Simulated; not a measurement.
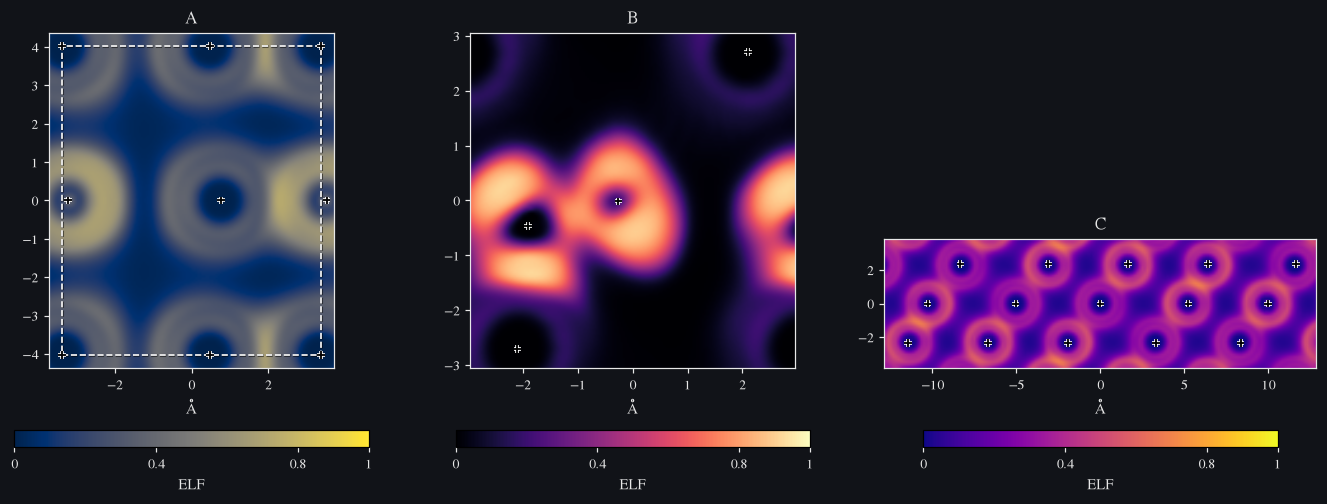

The electron localisation function of 3 systems, each on a plane through atoms (crosses mark nuclei in the plane).

Level of theory: DFT PBE, scalar-relativistic, plane waves, PAW.

System 1: Sn5As3, the (110) plane of the conventional cell. Space group P4mm; a generated structure, not necessarily the stable one; changed on purpose from its base cell (the structure that the rattled cell fell into); computed without spin polarisation.

System 2: Sn2Ge3, the (110) plane of the conventional cell. Space group R-3m; a cell that goes back to a database of computed crystals (as listed there, or changed since), not necessarily the ambient phase; a generated structure, not necessarily the stable one.

```yaml
crystal:
  lattice:
    - [4.05307, 0.00000, 0.00000]
    - [-2.02654, 3.51007, 0.00000]
    - [0.00000, 0.00000, 25.01961]
  atoms:
    - { symbol: Sn, position: [0.33333, 0.66667, 0.26758] }
    - { symbol: Sn, position: [0.00000, 0.00000, 0.60091] }
    - { symbol: Sn, position: [0.66667, 0.33333, 0.93424] }
    - { symbol: Sn, position: [0.33333, 0.66667, 0.06576] }
    - { symbol: Sn, position: [0.00000, 0.00000, 0.39909] }
    - { symbol: Sn, position: [0.66667, 0.33333, 0.73242] }
    - { symbol: Ge, position: [0.00000, 0.00000, 0.18970] }
    - { symbol: Ge, position: [0.66667, 0.33333, 0.52303] }
    - { symbol: Ge, position: [0.33333, 0.66667, 0.85636] }
    - { symbol: Ge, position: [0.66667, 0.33333, 0.14364] }
    - { symbol: Ge, position: [0.33333, 0.66667, 0.47697] }
    - { symbol: Ge, position: [0.00000, 0.00000, 0.81030] }
    - { symbol: Ge, position: [0.00000, 0.00000, 0.00000] }
    - { symbol: Ge, position: [0.66667, 0.33333, 0.33333] }
    - { symbol: Ge, position: [0.33333, 0.66667, 0.66667] }
```

System 3: Be2ZnSO3, the (010) plane of the conventional cell. Space group Cm; a generated structure, not necessarily the stable one; changed on purpose from its base cell (volume × 0.94, shape and atoms relaxed).

**Match each panel to its system.**

Panel A is system 1, Sn5As3: the plane holds Sn and As. Sn–As (2.75 Å): the ELF peaks at about 0.75 between the atoms. Panel B is system 3, Be2ZnSO3: the plane holds Zn, S and O. S–O (1.71 Å): the ELF peaks at about 0.80 between the atoms (a shared but strongly polarised pair). Panel C is system 2, Sn2Ge3: the plane holds Sn and Ge. Ge–Ge (2.61 Å): the ELF peaks at about 0.70 between the atoms.

Wall times: PBE fixed-volume relaxation (7 atoms), 64 s; PBE single point (5 atoms), 2.2 min; PBE cell relaxation (8 atoms), 6.8 min. They ran on one thread of Intel Xeon 6975P-C (Granite Rapids). Launch command: `dft run input.yaml --threads 1 --pin off --max-ram 2560MiB --backend cpu --events-out ev --progress --plain --runs-dir out`. Each time covers all that its run computed. The hosts were shared, so the times are rough. The program was a development build.
